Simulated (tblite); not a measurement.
Frequency calculation, with input and output: C₂H₂F₃O

- system: C₂H₂F₃O, multiplicity 2
- method: GFN2-xTB, U-SCC (tblite 0.8.0)

The geometry was optimised with GFN2-xTB.

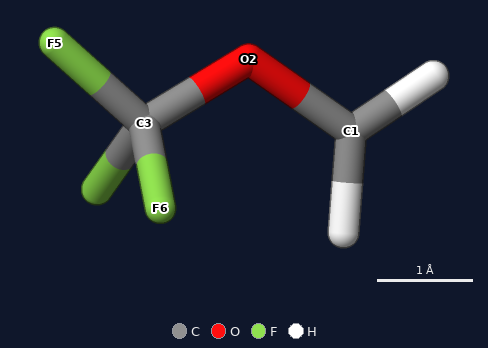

The structure (stick view, seen at a tilt; atoms are numbered from 1 in the order of the input). Bond lengths as drawn: C–F 1.32 to 1.34 Å, C–H 1.07 Å and C–O 1.32 to 1.39 Å.

The input (job.py)
```python
import json
import numpy as np
from tblite.interface import Calculator
from tblite.interface import symbols_to_numbers
from ase.data import atomic_masses

symbols = list(map(str, np.loadtxt("geom.xyz", skiprows=2, usecols=0, dtype=str, ndmin=1)))
numbers = np.array(symbols_to_numbers(symbols))
positions = np.loadtxt("geom.xyz", skiprows=2, usecols=(1, 2, 3), ndmin=2) / 0.529177210903

xtb = Calculator("GFN2-xTB", numbers, positions, charge=0, uhf=1)
xtb.set("verbosity", 0)
xtb.set("accuracy", 0.01)
xtb.add("spin-polarization", 1.0)
result = xtb.singlepoint()
h = 0.005  # bohr
n = positions.size
H, D = np.zeros((n, n)), np.zeros((n, 3))
for a in range(n):
    g, d = [], []
    for sign in (1, -1):
        x = positions.ravel().copy()
        x[a] += sign * h
        xtb.update(x.reshape(-1, 3))
        y = xtb.singlepoint()
        g.append(y.get('gradient').ravel())
        d.append(y.get('dipole'))
    H[a], D[a] = (g[0] - g[1]) / (2 * h), (d[0] - d[1]) / (2 * h)
mass = np.repeat(atomic_masses[numbers], 3)
H = (H + H.T) / 2 / np.sqrt(np.outer(mass, mass))
# project out translations and rotations
com = positions - atomic_masses[numbers] @ positions / atomic_masses[numbers].sum()
T = [np.tile(v, len(numbers)) for v in np.eye(3)] + [np.cross(com, v).ravel() for v in np.eye(3)]
U, sv, _ = np.linalg.svd((np.array(T) * np.sqrt(mass)).T)
Q = U[:, (sv > 1e-3 * sv.max()).sum():]
w, V = np.linalg.eigh(Q.T @ H @ Q)
freq = np.sign(w) * np.sqrt(np.abs(w)) * 5140.487
inten = (((Q @ V).T / np.sqrt(mass)) @ D) ** 2
inten = inten.sum(axis=1) * 974.88
print(f"E = {result.get('energy'):.8f} Eh, max gradient {np.abs(result.get('gradient')).max():.2e} Eh/bohr")
print("mode   frequency/cm^-1   IR/(km/mol)")
for i, (v, s) in enumerate(zip(freq, inten), 1):
    print(f"{i:4d} {v:14.2f} {s:14.3f}")
zpe = freq[freq > 0].sum() / 2 / 219474.63
print(f"imaginary modes: {(freq < -10).sum()}, zero-point energy {zpe:.6f} Eh = {zpe * 2625.4996:.4f} kJ/mol")
out = {k: np.asarray(result.get(k)).tolist() for k in ("energy", "gradient", "charges", "dipole", "orbital-energies", "orbital-occupations")}
out.update(symbols=symbols, positions=(positions * 0.529177210903).tolist(), frequencies=freq.tolist(), intensities=inten.tolist(), zpe=zpe)
json.dump(out, open("results.json", "w"))
```

File geom.xyz
```
8

C      0.302541    -1.254091     0.410040
O      0.779126    -0.086028    -0.163710
C     -0.102285     0.890111    -0.320864
F     -1.137792     0.551687    -1.107486
F      0.487884     1.938368    -0.873393
F     -0.653105     1.301736     0.833517
H      1.047487    -2.010967     0.517071
H     -0.723855    -1.330795     0.704833
```

Command:
```bash
python job.py
```

The program's output
```
E = -23.50568309 Eh, max gradient 1.68e-05 Eh/bohr
mode   frequency/cm^-1   IR/(km/mol)
   1          77.79         19.883
   2         131.11         23.176
   3         207.25         19.231
   4         227.97          4.094
   5         389.89          0.012
   6         402.26          7.063
   7         529.86         27.864
   8         552.90         24.095
   9         598.22         14.237
  10         826.29          9.726
  11        1015.53        466.735
  12        1022.72        105.766
  13        1132.92        301.303
  14        1155.39        152.865
  15        1251.86        477.780
  16        1312.43          4.730
  17        3145.46          2.229
  18        3230.44          0.591
imaginary modes: 0, zero-point energy 0.039208 Eh = 102.9404 kJ/mol
```

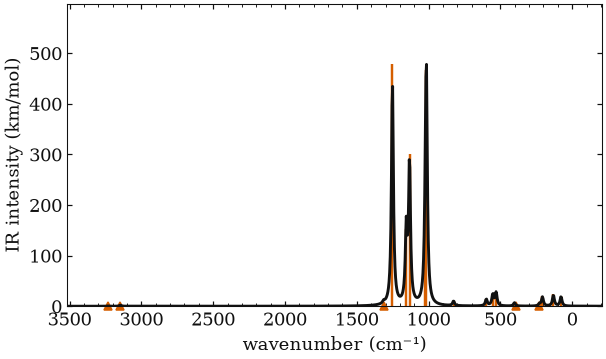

Harmonic infrared spectrum, unscaled: sticks (degenerate modes added up, dark ones marked on the axis) with a Lorentzian envelope of 16 cm⁻¹ full width, scaled to the tallest stick. 18 modes from 78 to 3230 cm⁻¹, none imaginary. The strongest line is at 1252 cm⁻¹ (478 km/mol).

Results in brief

| quantity | value |
| --- | --- |
| outcome | converged |
| total energy | −23.505683 hartree |
| basis functions | 26 |
| largest force | 0.001 eV/Å |
| zero-point energy | 0.039208 hartree |
| dipole moment | 2.43 D |
| wavenumbers, lowest and highest | 78 and 3230 cm⁻¹ |
| hardware | 1 thread of Intel Xeon @ 2.50GHz (Skylake/Cascade Lake), 189 GiB of memory available, shared host |
| wall time | 1.9 s |
| peak memory | 0.067 GiB |
